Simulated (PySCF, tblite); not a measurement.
# C₄H₁₄GeSi₂: geometry, infrared bands and NMR shifts

Wanted: the infrared bands and NMR shifts of C₄H₁₄GeSi₂ (`C=CC[SiH2][SiH2][CH2][GeH3]`), by calculation.

Programs: tblite 0.8.0 and PySCF 2.14.0, with density-fitted response routines of our own. Each step states its level of theory. These are calculated values for one molecule in the gas phase, unless marked as measured. Atoms count from 0, in the outputs and in this text.

### Step 1. Starting geometry

21 atoms, charge 0, multiplicity 1; geometry from: force field or distance geometry start.

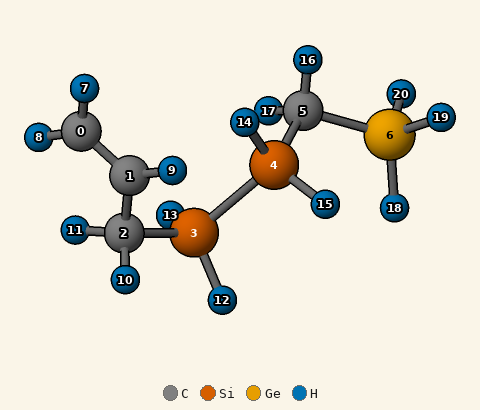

As it starts; carbon grey, silicon orange, germanium amber, hydrogen blue, atoms numbered.

### Step 2. Relaxing the molecule with GFN2-xTB

What the job is given:

```
{"job": {"kind": "relax", "xc": "GFN2-xTB", "basis": "xTB"}, "charge": 0, "multiplicity": 1}
C     -3.308300     1.097000    -0.269400
C     -2.575400     0.243200     0.445200
C     -2.324900    -1.131400    -0.115800
Si    -0.501800    -1.403500    -0.354700
Si     0.683400     0.139500     0.771800
C      2.026100     0.865000    -0.304700
Ge     3.796800     0.256800     0.199800
H     -3.501000     2.116100     0.132900
H     -3.720600     0.792400    -1.233700
H     -2.162100     0.528700     1.423100
H     -2.736000    -1.886500     0.617500
H     -2.917700    -1.212100    -1.048800
H     -0.191600    -2.711100     0.286300
H     -0.175400    -1.414200    -1.788200
H     -0.262000     1.236200     1.124600
H      1.154400    -0.453900     2.009400
H      2.015200     1.972600    -0.142400
H      1.868900     0.627100    -1.377400
H      3.910800    -1.280500     0.259100
H      4.155100     0.903000     1.590500
H      4.757300     0.732700    -0.916100
```

On the command line:

```sh
OMP_NUM_THREADS=1 python probes_run.py task.json out
```

This one command runs all jobs of the session in turn.

Output:

```text
step      E/eV     max force
  0    -571.26097    1.776
  1    -571.43033    0.804
  2    -571.51617    0.678
  3    -571.56050    0.613
  4    -571.60754    0.467
  5    -571.64562    0.382
  6    -571.67321    0.475
  7    -571.70300    0.414
  8    -571.72642    0.316
  9    -571.74427    0.304
 10    -571.75598    0.249
 11    -571.76382    0.215
 12    -571.76974    0.157
 13    -571.77397    0.151
 14    -571.77723    0.124
 15    -571.77994    0.117
 16    -571.78205    0.095
 17    -571.78386    0.097
 18    -571.78587    0.138
 19    -571.78851    0.150
 20    -571.79157    0.131
 21    -571.79405    0.110
 22    -571.79559    0.078
 23    -571.79686    0.097
 24    -571.79843    0.103
 25    -571.80026    0.114
 26    -571.80191    0.091
 27    -571.80309    0.093
 28    -571.80402    0.078
 29    -571.80504    0.072
 30    -571.80612    0.070
 31    -571.80705    0.079
 32    -571.80782    0.071
 33    -571.80858    0.067
 34    -571.80946    0.080
 35    -571.81037    0.073
 36    -571.81107    0.053
 37    -571.81156    0.048
 38    -571.81204    0.051
 39    -571.81263    0.082
 40    -571.81327    0.085
 41    -571.81378    0.061
 42    -571.81409    0.061
 43    -571.81435    0.054
 44    -571.81466    0.061
 45    -571.81500    0.057
 46    -571.81530    0.038
 47    -571.81553    0.034
 48    -571.81574    0.043
 49    -571.81600    0.058
 50    -571.81630    0.053
 51    -571.81663    0.041
 52    -571.81697    0.040
 53    -571.81737    0.060
 54    -571.81790    0.084
 55    -571.81855    0.095
 56    -571.81927    0.089
 57    -571.81997    0.070
 58    -571.82061    0.052
 59    -571.82125    0.053
 60    -571.82195    0.070
 61    -571.82274    0.081
 62    -571.82365    0.081
 63    -571.82468    0.098
 64    -571.82578    0.077
 65    -571.82685    0.091
 66    -571.82791    0.083
 67    -571.82882    0.056
 68    -571.82957    0.054
 69    -571.83020    0.050
 70    -571.83105    0.097
 71    -571.83214    0.095
 72    -571.83356    0.107
 73    -571.83498    0.105
 74    -571.83641    0.084
 75    -571.83779    0.124
 76    -571.83925    0.100
 77    -571.84052    0.077
 78    -571.84155    0.069
 79    -571.84238    0.073
 80    -571.84347    0.096
 81    -571.84499    0.121
 82    -571.84692    0.094
 83    -571.84812    0.077
 84    -571.84928    0.093
 85    -571.85032    0.120
 86    -571.85172    0.134
 87    -571.85327    0.094
 88    -571.85425    0.098
 89    -571.85527    0.095
 90    -571.85732    0.119
 91    -571.85915    0.133
 92    -571.86091    0.113
 93    -571.86203    0.076
 94    -571.86303    0.087
 95    -571.86411    0.078
 96    -571.86653    0.096
 97    -571.86803    0.102
 98    -571.86966    0.068
 99    -571.87049    0.073
100    -571.87118    0.049
101    -571.87189    0.069
102    -571.87279    0.074
103    -571.87387    0.064
104    -571.87462    0.064
105    -571.87539    0.065
106    -571.87609    0.062
107    -571.87700    0.077
108    -571.87803    0.074
109    -571.87898    0.069
110    -571.87972    0.057
111    -571.88037    0.049
112    -571.88115    0.063
113    -571.88203    0.084
114    -571.88313    0.088
115    -571.88443    0.085
116    -571.88597    0.081
117    -571.88752    0.076
118    -571.88919    0.074
119    -571.89067    0.093
120    -571.89251    0.109
121    -571.89442    0.101
122    -571.89656    0.100
123    -571.89834    0.122
124    -571.90049    0.102
125    -571.90229    0.083
126    -571.90366    0.118
127    -571.90513    0.100
128    -571.90668    0.098
129    -571.90893    0.106
130    -571.91071    0.107
131    -571.91224    0.064
132    -571.91313    0.068
133    -571.91372    0.050
134    -571.91446    0.050
135    -571.91505    0.071
136    -571.91576    0.086
137    -571.91653    0.065
138    -571.91716    0.044
139    -571.91736    0.030
140    -571.91753    0.027
141    -571.91768    0.021
142    -571.91779    0.030
143    -571.91795    0.035
144    -571.91809    0.029
145    -571.91822    0.023
146    -571.91834    0.025
147    -571.91846    0.023
148    -571.91858    0.032
149    -571.91868    0.029
150    -571.91878    0.021
151    -571.91885    0.017
152    -571.91890    0.018
153    -571.91896    0.017
154    -571.91903    0.024
155    -571.91911    0.027
156    -571.91919    0.023
157    -571.91925    0.016
158    -571.91932    0.016
159    -571.91940    0.018
160    -571.91949    0.018
161    -571.91959    0.021
162    -571.91967    0.020
163    -571.91976    0.019
164    -571.91985    0.018
165    -571.91996    0.025
166    -571.92010    0.032
167    -571.92026    0.031
168    -571.92045    0.039
169    -571.92065    0.031
170    -571.92082    0.031
171    -571.92095    0.034
172    -571.92105    0.023
173    -571.92111    0.022
174    -571.92117    0.022
175    -571.92123    0.024
176    -571.92133    0.029
177    -571.92144    0.025
178    -571.92154    0.020
179    -571.92159    0.019
180    -571.92163    0.014
181    -571.92167    0.017
182    -571.92172    0.024
183    -571.92178    0.022
184    -571.92184    0.020
185    -571.92190    0.021
186    -571.92196    0.017
187    -571.92201    0.017
188    -571.92205    0.015
189    -571.92209    0.013
190    -571.92212    0.011
191    -571.92216    0.014
192    -571.92219    0.013
193    -571.92223    0.017
194    -571.92226    0.017
195    -571.92228    0.012
196    -571.92229    0.006
```

Along the way: (not every step is listed)

```csv
step,energy from step 0 (eV),largest force (eV/Å)
0,0.0000,1.7764
1,-0.1694,0.8043
2,-0.2552,0.6779
3,-0.2995,0.6127
4,-0.3466,0.4674
5,-0.3846,0.3818
6,-0.4122,0.4752
7,-0.4420,0.4140
8,-0.4654,0.3159
26,-0.5409,0.0909
44,-0.5537,0.0613
62,-0.5627,0.0813
80,-0.5825,0.0964
98,-0.6087,0.0683
116,-0.6250,0.0814
134,-0.6535,0.0501
152,-0.6579,0.0181
170,-0.6599,0.0314
188,-0.6611,0.0146
191,-0.6612,0.0137
192,-0.6612,0.0131
193,-0.6613,0.0166
194,-0.6613,0.0173
195,-0.6613,0.0122
196,-0.6613,0.0065
```

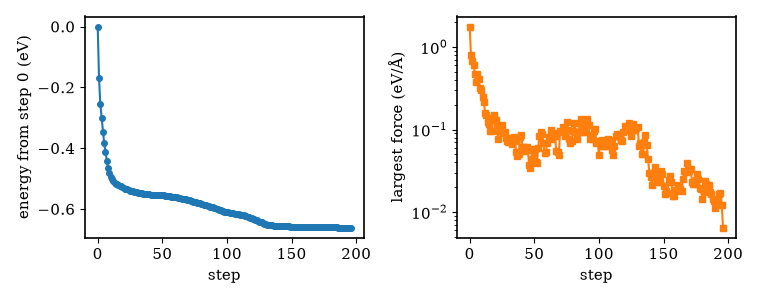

Energy and largest force along the relaxation.

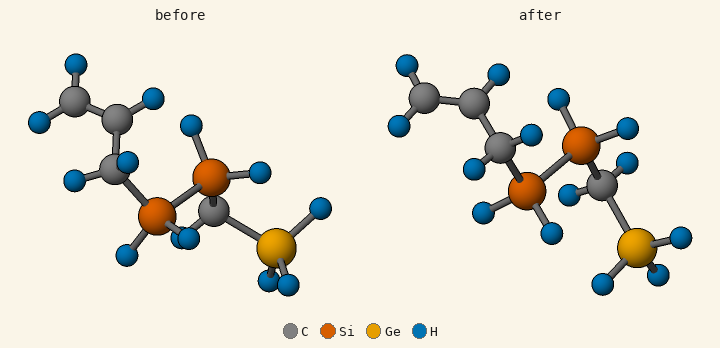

Before and after, at one scale.

Distances of close pairs at the start and the end, largest changes first:

```csv
bond,before (Å),after (Å),change (Å)
Ge6–H19,1.575,1.496,-0.079
Si3–Si4,2.248,2.317,+0.069
C2–Si3,1.859,1.916,+0.057
Ge6–H18,1.543,1.496,-0.046
Ge6–H20,1.547,1.501,-0.046
C2–H10,1.130,1.091,-0.039
Si4–C5,1.868,1.905,+0.037
C0–H7,1.112,1.077,-0.036
```

The next job starts from the end point, and lists it.

### Step 3. Vibrational analysis with GFN2-xTB

What the job is given:

```
{"job": {"kind": "ir", "xc": "GFN2-xTB", "basis": "xTB"}, "charge": 0, "multiplicity": 1}
C     -3.818404     0.445506    -0.591878
C     -2.880378     0.140989     0.287494
C     -2.110452    -1.127919     0.297997
Si    -0.336358    -0.857163    -0.373246
Si     0.741847     0.776324     0.867605
C      2.426637     1.215873     0.095164
Ge     3.646625    -0.311020    -0.045072
H     -4.336443     1.389034    -0.574547
H     -4.110554    -0.245905    -1.365504
H     -2.604209     0.855296     1.053634
H     -2.047180    -1.511362     1.317344
H     -2.619482    -1.878382    -0.306458
H      0.324393    -2.172864    -0.320414
H     -0.465746    -0.521201    -1.800977
H      0.000910     2.048391     0.963049
H      1.000061     0.374139     2.261940
H      2.907786     1.990630     0.692089
H      2.278246     1.636648    -0.899525
H      3.150306    -1.338413    -1.012977
H      3.831072    -0.997351     1.271536
H      5.012405     0.105695    -0.508321
```

Output:

```text
mode    cm-1     km/mol
  1       8.2      0.19
  2      32.8      0.39
  3      42.0      0.01
  4      83.4      0.33
  5      90.7      0.25
  6     108.4      0.49
  7     125.9      0.08
  8     178.6      0.77
  9     245.6      0.45
 10     345.2     43.86
 11     405.6      4.83
 12     430.6      4.60
 13     440.1      3.61
 14     451.3     27.62
 15     481.4     49.02
 16     538.9      8.35
 17     566.7      3.78
 18     598.2     77.64
 19     602.9     70.21
 20     646.5    464.47
 21     685.3     71.21
 22     728.4    383.19
 23     753.1    148.44
 24     760.8     95.58
 25     791.3    148.82
 26     797.1    507.58
 27     806.5    107.79
 28     818.1     37.23
 29     867.7    111.04
 30     870.8    100.96
 31     880.4     14.38
 32     956.7     16.44
 33    1007.5      5.59
 34    1022.4      8.96
 35    1056.5     19.75
 36    1107.4     59.41
 37    1182.7     40.13
 38    1206.4      4.97
 39    1300.8      6.79
 40    1413.6      8.69
 41    1438.9      0.25
 42    1469.8      1.39
 43    1709.8     35.32
 44    1957.2    197.17
 45    2039.5    467.23
 46    2062.4    399.58
 47    2142.4    102.75
 48    2158.6     65.26
 49    2167.9    723.78
 50    2180.3    356.93
 51    2959.4     43.31
 52    2969.0     14.62
 53    2969.6     41.67
 54    2990.9     20.19
 55    3042.5     52.84
 56    3097.6     24.55
 57    3124.0     51.51
```

Which atoms move in the most intense modes:

```csv
cm⁻¹,km/mol,atoms
646,464.5,"H12 30 %, H13 29 %, C5 11 %"
728,383.2,"C5 17 %, H15 17 %, H14 12 %, H16 11 %"
797,507.6,"H15 20 %, H14 20 %"
1957,197.2,"H20 54 %, H18 23 %, H19 22 %"
2040,467.2,"H20 44 %, H19 28 %, H18 26 %"
2062,399.6,"H18 49 %, H19 49 %"
2168,723.8,"H12 68 %, H14 14 %"
2180,356.9,"H13 71 %, H15 12 %, H12 11 %"
```

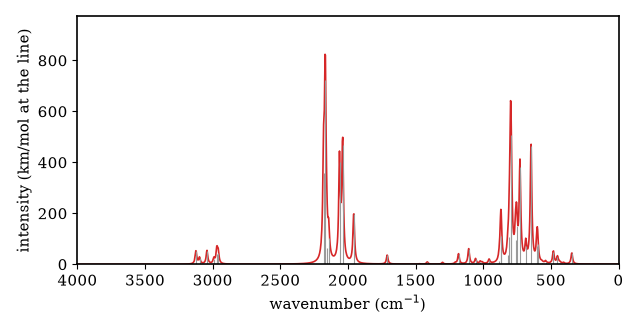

The infrared spectrum from these modes, unscaled. Lines are broadened to a width of 14 cm⁻¹ (Lorentzian).

### Step 4. Nuclear shieldings: PBE0/pcSseg-1

Settings changed since step 3:

```diff
@@ -1,2 +1,2 @@
-{"job": {"kind": "ir", "xc": "GFN2-xTB", "basis": "xTB"}, "charge": 0, "multiplicity": 1}
+{"job": {"kind": "nmr", "xc": "PBE0", "basis": "pcSseg-1"}, "charge": 0, "multiplicity": 1}
 C     -3.818404     0.445506    -0.591878
```

Method: GIAO PBE0/pcSseg-1 NMR shielding, non-relativistic, gas phase.

Output:

```text
coarse grid: 75568 points
cycle   1  E = -2815.7517742008  dE = -3.634e-01  |g| = 9.350e-01  |ddm| = 4.080e+00
cycle   2  E = -2815.7190334242  dE =  3.274e-02  |g| = 9.551e-01  |ddm| = 1.039e+00
cycle   3  E = -2815.8371087105  dE = -1.181e-01  |g| = 9.553e-02  |ddm| = 6.691e-01
cycle   4  E = -2815.8388265294  dE = -1.718e-03  |g| = 4.055e-02  |ddm| = 1.208e-01
cycle   5  E = -2815.8392572190  dE = -4.307e-04  |g| = 6.239e-03  |ddm| = 4.258e-02
cycle   6  E = -2815.8392656441  dE = -8.425e-06  |g| = 2.600e-03  |ddm| = 8.321e-03
final grid: 156936 points
cycle   7  E = -2815.8392958709  dE =  2.845e-06  |g| = 4.237e-03  |ddm| = 6.288e-03
cycle   8  E = -2815.8392865210  dE =  9.350e-06  |g| = 7.327e-03  |ddm| = 9.232e-03
cycle   9  E = -2815.8393005810  dE = -1.406e-05  |g| = 3.210e-04  |ddm| = 5.840e-03
cycle  10  E = -2815.8393006099  dE = -2.894e-08  |g| = 4.627e-05  |ddm| = 3.707e-04
cycle  11  E = -2815.8393006104  dE = -4.929e-10  |g| = 4.851e-06  |ddm| = 4.294e-05
converged SCF energy = -2815.8393006104

GIAO shielding tensors (ppm)
atom      isotropic    diamagn.    paramagn.     s11        s22        s33       span
  0 C       67.497     251.990    -184.493    -44.170     89.887    156.775    200.945
  1 C       41.875     258.084    -216.210    -82.071     47.207    160.488    242.559
  2 C      165.861     253.523     -87.662    151.597    157.065    188.921     37.324
  3 Si     421.116     883.271    -462.155    380.523    417.096    465.730     85.206
  4 Si     424.586     882.764    -458.178    397.913    403.426    472.420     74.508
  5 C      201.863     255.756     -53.893    193.305    201.245    211.039     17.733
  6 Ge    1561.352    2754.887   -1193.535   1484.700   1509.373   1689.983    205.283
  7 H       26.555      28.910      -2.355     23.259     25.493     30.914      7.655
  8 H       26.372      30.539      -4.166     22.713     25.580     30.825      8.112
  9 H       25.602      32.929      -7.327     23.139     24.066     29.600      6.461
 10 H       30.112      31.826      -1.714     26.536     28.245     35.556      9.020
 11 H       29.653      32.008      -2.355     25.576     28.241     35.142      9.566
 12 H       27.420      31.896      -4.476     22.895     27.383     31.981      9.086
 13 H       28.003      32.441      -4.438     23.947     27.656     32.407      8.460
 14 H       27.217      31.923      -4.706     22.508     26.285     32.859     10.351
 15 H       27.646      31.819      -4.173     23.836     26.640     32.463      8.626
 16 H       31.510      29.671       1.840     24.833     28.912     40.787     15.954
 17 H       31.880      32.642      -0.762     26.397     29.203     40.040     13.642
 18 H       28.234      29.434      -1.200     20.863     24.820     39.017     18.154
 19 H       28.277      29.051      -0.774     21.524     23.778     39.528     18.004
 20 H       27.967      27.944       0.022     20.981     22.214     40.705     19.724
```

Run time: 70 s. Hardware: 1 thread of Arm Neoverse V1, shared host; peak memory 1 GiB.

Shifts follow as δ = σ(reference) − σ, with reference shieldings (ppm) from runs at the same level and on the same kind of geometry: ¹H TMS 31.72, ¹³C TMS 186.9, ²⁹Si TMS 349.2, ⁷³Ge GeMe4 1331. The references are single molecules in the gas phase. Atoms listed in one row are averaged.

```csv
atoms,environment,σ (ppm),δ (ppm)
C1,alkene CH,41.9,145.1
C0,terminal =CH2 carbon,67.5,119.4
C2,allylic sp3 CH2 bonded to Si,165.9,21.1
C5,sp3 CH2 bonded to Ge and Si,201.9,-14.9
H9,hydrogen on an alkene CH,25.60,6.12
H8,hydrogen on a terminal =CH2 carbon,26.37,5.34
H7,hydrogen on a terminal =CH2 carbon,26.56,5.16
"H14, H15","hydrogen on a silicon bonded to C, Si",27.43,4.29
"H12, H13","hydrogen on a silicon bonded to C, Si",27.71,4.01
"H18, H19, H20",hydrogen on a germanium bonded to C,28.16,3.56
"H10, H11",hydrogen on an allylic sp3 CH2 bonded to Si,29.88,1.83
"H16, H17",hydrogen on an sp3 CH2 bonded to Ge and Si,31.70,0.02
Si3,"silicon bonded to C, Si, 2 H",421.1,-72.0
Si4,"silicon bonded to C, Si, 2 H",424.6,-75.4
Ge6,"germanium bonded to C, 3 H",1561,-230
```

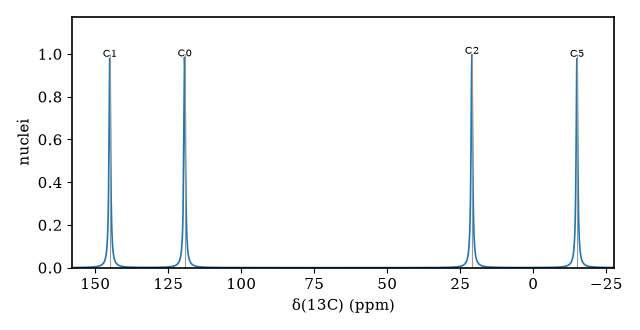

¹³C lines at the computed shifts, without couplings. Lines are broadened to a width of 0.64 ppm (Lorentzian).

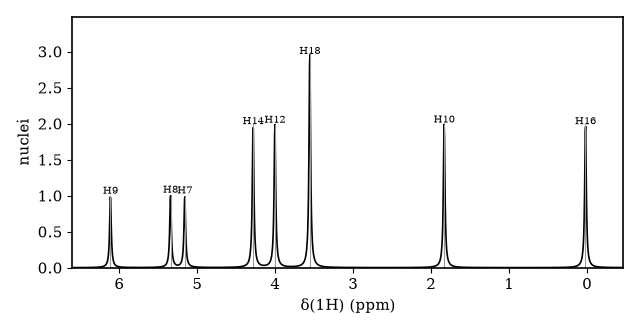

¹H lines at the computed shifts, without couplings. Lines are broadened to a width of 0.02 ppm (Lorentzian).

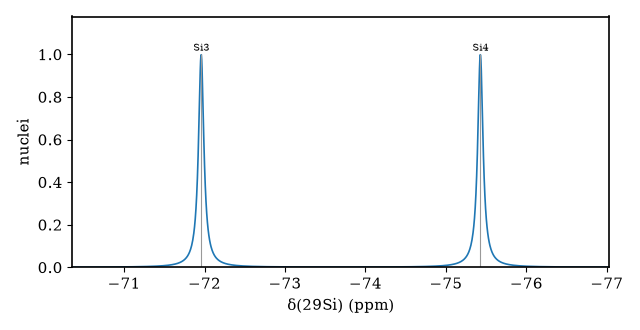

²⁹Si lines at the computed shifts, without couplings. Lines are broadened to a width of 0.08 ppm (Lorentzian).

Charges from the same density, by scheme (e):

```csv
atoms,Mulliken,IAO,Hirshfeld,ESP fit
C0,-0.15,-0.34,-0.11,-0.57
C1,-0.27,-0.13,-0.04,0.01
C2,-0.46,-0.52,-0.15,-0.39
Si3,0.35,0.45,0.24,0.28
Si4,0.33,0.44,0.24,0.28
C5,-0.79,-0.77,-0.24,-0.44
Ge6,0.21,0.48,0.30,0.33
```

Hirshfeld charges:

C0 -0.11; C1 -0.04; C2 -0.15; Si3 0.24; Si4 0.24; C5 -0.24; Ge6 0.30; H7 0.04; H8 0.04; H9 0.04; H10 0.04; H11 0.05; H12 -0.08; H13 -0.08; H14 -0.08; H15 -0.08; H16 0.04; H17 0.04; H18 -0.07; H19 -0.07; H20 -0.08

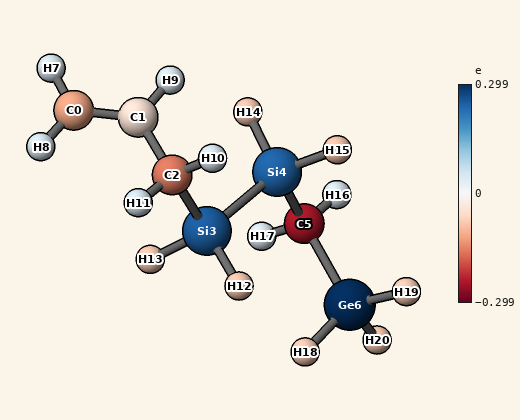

Hirshfeld charges, as colours on the atoms.

Mayer bond orders: C0–C1 1.98, C1–C2 1.04, C2–Si3 0.89, Si3–Si4 0.91, Si4–C5 0.90, C5–Ge6 0.96.

Orbitals, density, ELF and potential are computed afterwards from the orbital file.

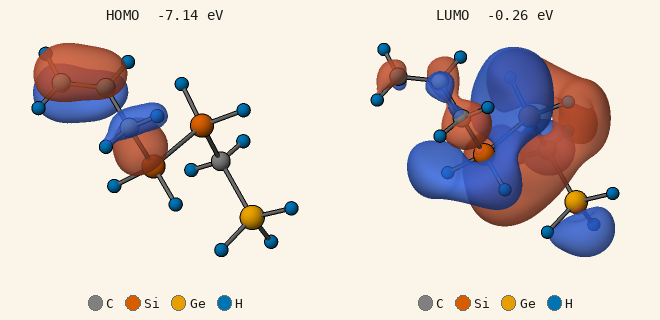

PBE0/pcSseg-1 orbitals near the gap, drawn at the value that encloses 70 % of each; the two colours are the two signs.

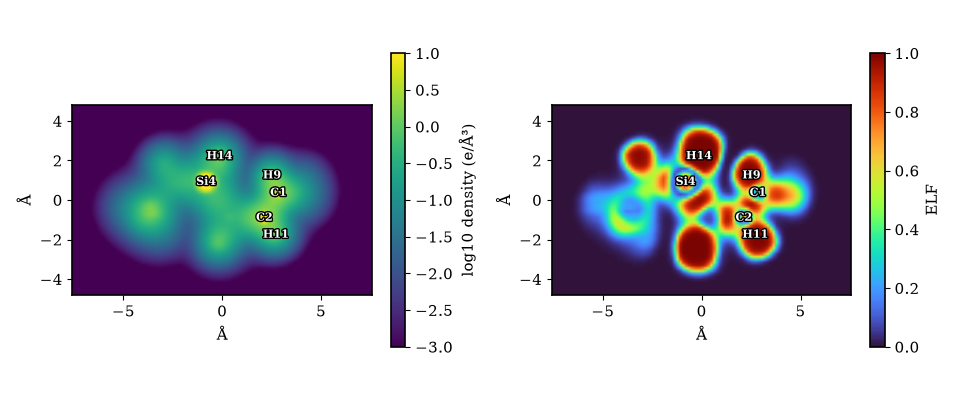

Density (left) and ELF (right) in a plane through or near 6 of the atoms.

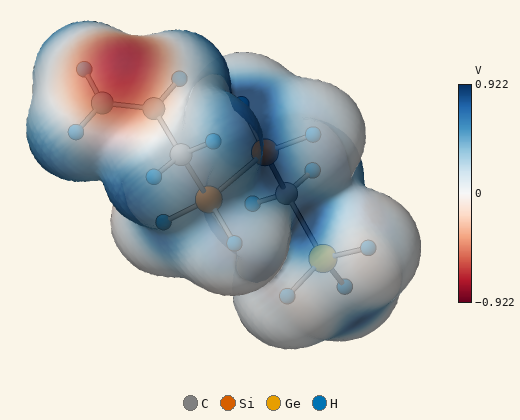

The potential that a unit positive charge feels on the 0.002 e/bohr³ surface, from -0.60 V near C0 to 0.92 V near H10.

### Step 5. What came out

```
                                                              quantity                                               value
                             strongest single infrared mode (GFN2-xTB)                               2168 cm⁻¹, 724 km/mol
                                          zero-point energy (GFN2-xTB)                                       94.2 kcal/mol
                                ¹³C shifts against TMS (PBE0/pcSseg-1)                       145.1, 119.4, 21.1, -14.9 ppm
¹H shifts against TMS (PBE0/pcSseg-1, means over atoms taken as alike)  6.12, 5.34, 5.16, 4.29, 4.01, 3.56, 1.83, 0.02 ppm
                               ²⁹Si shifts against TMS (PBE0/pcSseg-1)                                    -72.0, -75.4 ppm
                             ⁷³Ge shifts against GeMe4 (PBE0/pcSseg-1)                                            -230 ppm
                                 surface potential, least and greatest                                  -0.60 V and 0.92 V
```

In words: Relaxing lowered the energy by 0.661 eV in 196 steps; the close pair that moved most is Ge6–H19, from 1.575 to 1.496 Å. No mode is imaginary among the 57: a minimum at this level. The strongest single mode, at 2168 cm⁻¹, moves mainly H12. GFN2-xTB is a fitted tight-binding method: band positions and strengths are rough. Its intensities can rank the bands wrongly. At PBE0/pcSseg-1: The widest tensor belongs to C1: span 243 ppm, with a paramagnetic part of -216 ppm. Spin-orbit coupling is left out, which matters for shieldings and couplings at and beside the heavy atoms.
